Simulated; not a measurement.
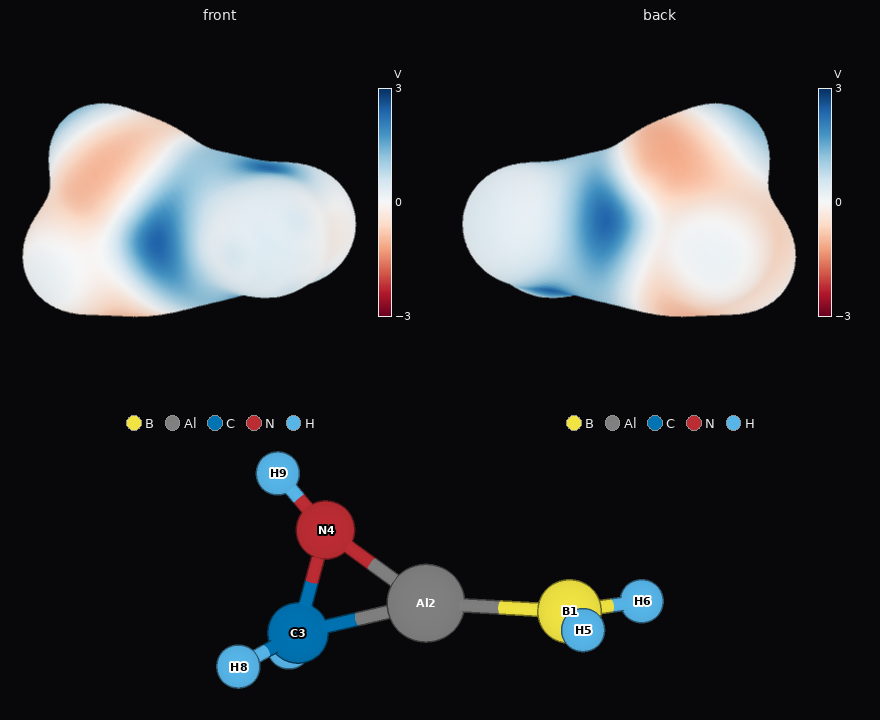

*CH5AlBN (SMILES [BH2][Al]1[CH2][NH]1). The molecular electrostatic potential painted on the density surface at 0.002 e/bohr³, seen from the front and from behind; red is negative and blue positive. The bare structure is drawn below in the same view.*

Geometry: PBE0-D4/def2-TZVP.

All numbers below come from an electronic-structure code, RKS PBE0-D4/def2-TZVPP.

```xyz
9

B    -0.9448    1.7587   -1.3203
Al   -0.1166    0.1899   -0.1877
C     0.6732   -1.4824    0.4005
N     0.3983   -0.3831    1.3613
H    -0.2544    2.5563   -1.8843
H    -2.1261    1.8715   -1.4710
H     0.0791   -2.3908    0.5283
H     1.7262   -1.7174    0.2254
H     0.6537   -0.4492    2.3309
```

**Which sites attract a positive test charge, and which a negative one?**

A positive charge is drawn to the negative regions and a negative charge to the positive ones. The most negative region (about −1.1 V, or −25 kcal/mol for a unit charge) lies over N4, the most positive (about +2.3 V, or +53 kcal/mol for a unit charge) over B1 and Al2. N4 is a likely acceptor of a hydrogen bond.

Cost: the PBE0-D4/def2-TZVPP single point behind this (9 atoms in its input) took 3.1 s on 2 threads of Arm Neoverse V1. Launch command: `dft run in.yaml --threads 2 --pin off --events-out ev --progress --plain --max-ram 4352MiB`. The host was shared, and the program was a development build.
